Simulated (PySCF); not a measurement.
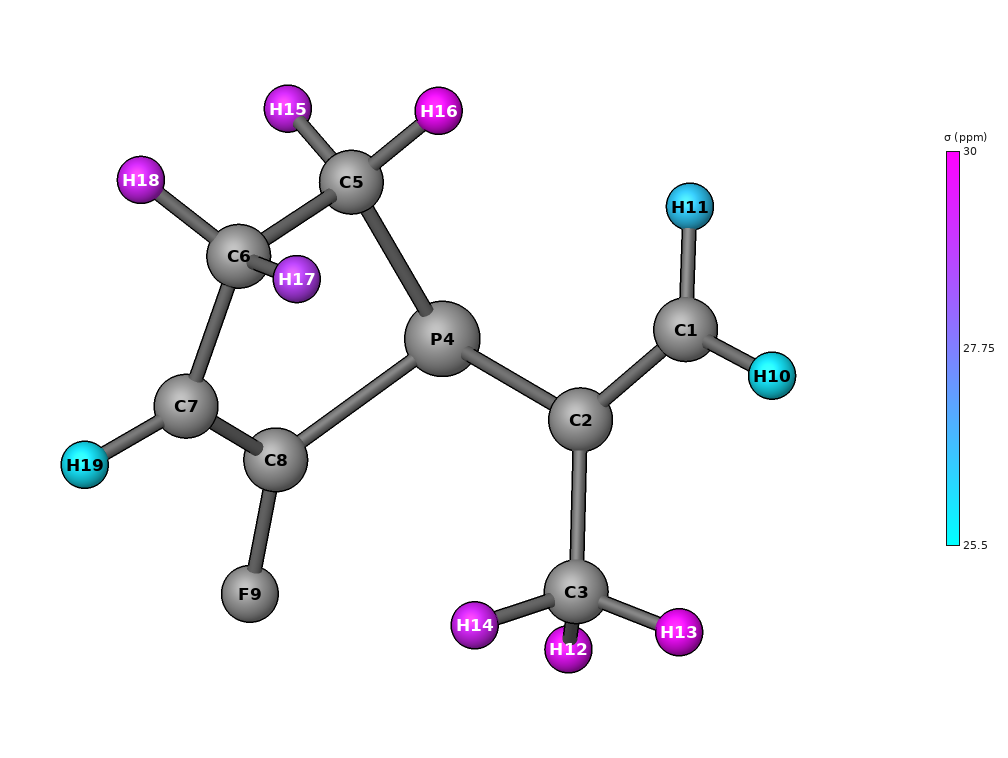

Atoms are coloured by their isotropic NMR shieldings (H only, the others grey). The geometry was computed by an optimisation with GFN2-xTB. No frequency run is at hand to confirm it as a minimum. Level of theory: GIAO PBE0/pcSseg-1 NMR shielding, non-relativistic, gas phase (PySCF 2.14.0).

List the isotropic NMR shieldings of the H atoms.

```
atom  σ (ppm)
 H10    25.88
 H11    26.37
 H12    29.66
 H13    29.80
 H14    29.35
 H15    29.33
 H16    29.79
 H17    28.86
 H18    29.33
 H19    25.89
```

The geometry is semi-empirical. Around P such bond lengths and angles can be off by a tenth of an ångström or more and by several degrees, and values that hang on the shape move with them.

The PBE0/pcSseg-1 NMR shielding run behind this (19 atoms in its input) needed 43 s on one thread of Arm Neoverse V2, with a peak memory of 1 GiB. The host was shared with other jobs.
